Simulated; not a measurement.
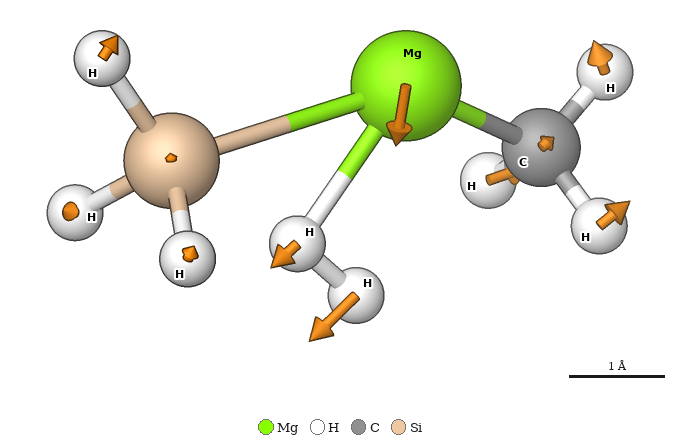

This is a constrained relaxation of CH₈MgSi. The starting structure is drawn; orange arrows show the displacements, at their true length. The two geometries are superimposed by the best rigid fit.

A ball-and-stick model, seen from a free direction.

The reaction that was planned forms Mg1–Si5, H2–H4 and breaks Mg1–H2, H4–Si5 (atoms numbered from 1 in input order).

Theory: RKS PBE0-D4/def2-SVP.

Input file:
```yaml
crystal:
  periodic: [false, false, false]
  atoms:
    - {symbol: Mg, position_ang: [-0.472100, 0.601800, 0.836500]}
    - {symbol: H, position_ang: [0.852200, -0.897600, -0.243100]}
    - {symbol: C, position_ang: [1.302000, 0.707200, 2.043200]}
    - {symbol: H, position_ang: [0.019500, -0.672500, -0.699700]}
    - {symbol: Si, position_ang: [-1.502800, -0.342500, -1.753600]}
    - {symbol: H, position_ang: [2.110100, 1.086300, 1.417400]}
    - {symbol: H, position_ang: [1.201000, 1.375200, 2.897000]}
    - {symbol: H, position_ang: [1.599100, -0.269600, 2.419100]}
    - {symbol: H, position_ang: [-0.598700, 0.015400, -2.875800]}
    - {symbol: H, position_ang: [-2.807500, 0.205300, -2.182000]}
    - {symbol: H, position_ang: [-1.702700, -1.809000, -1.859100]}
basis:
  gaussian: {orbitals: def2-SVP}
hamiltonian: {xc: pbe0, dispersion: d4}
relax: {f_tol: 0.08, max_steps: 120, escape_saddle: false, constraints: [{distance: [0, 4]}, {distance: [1, 3]}, {distance: [0, 1]}, {distance: [3, 4]}]}
```

Question: What happened in the run?

Answer: The optimiser took 7 steps. The atom that moves furthest after the best rigid fit is Mg1 (0.73 Å). By element the largest moves are Mg 0.73 Å, H 0.72 Å, C 0.20 Å, Si 0.09 Å. Near-neighbour distances that change, for instance: Mg1–C3 2.148 → 2.082 Å, Mg1–H4 2.056 → 1.995 Å, Si5–H10 1.478 → 1.505 Å, C3–H6 1.090 → 1.103 Å. Among the angles between lasting bonds that change: C3–Mg1–H4 104.6° → 142.7°, C3–Mg1–Si5 143.1° → 178.1°, Mg1–Si5–H11 115.3° → 108.4°. The run took of the order of 30 core-seconds on a shared host.
